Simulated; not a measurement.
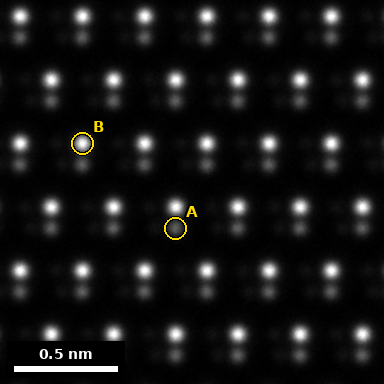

Z-contrast image of Li₂ClF (P3m1, No. 156) along [101]. The image is simulated as a sum over atoms of Z^1.7, blurred by a 0.59 Å probe (no channelling). The probe carries 25 % of its weight in a tail 2.5 times as wide. Shot noise was added. Structure: coordinates from a relaxation with DFT PBE, scalar-relativistic, plane waves, PAW; the starting structure was generated, so it need not be a known form of this composition.

```
CELL_PARAMETERS angstrom
3.55545 0.00000 0.00000
-1.77773 3.07911 0.00000
0.00000 0.00000 5.68048
ATOMIC_POSITIONS crystal
Li 0.33333 0.66667 0.42143
Li 0.66667 0.33333 0.82665
Cl 0.33333 0.66667 0.99771
F 0.66667 0.33333 0.50420
```

Question: Assign the marked columns.

Answer: A: F (1 F per 6.70 Å along the beam; about 35 % of the brightest peak). B: Cl (1 Cl per 6.70 Å along the beam; the brightest kind). Brightness is counted from the darkest point of the image.

The PBE cell relaxation behind this (4 atoms in its input) took 15 s on one thread (processor not recorded). The program was a development build.
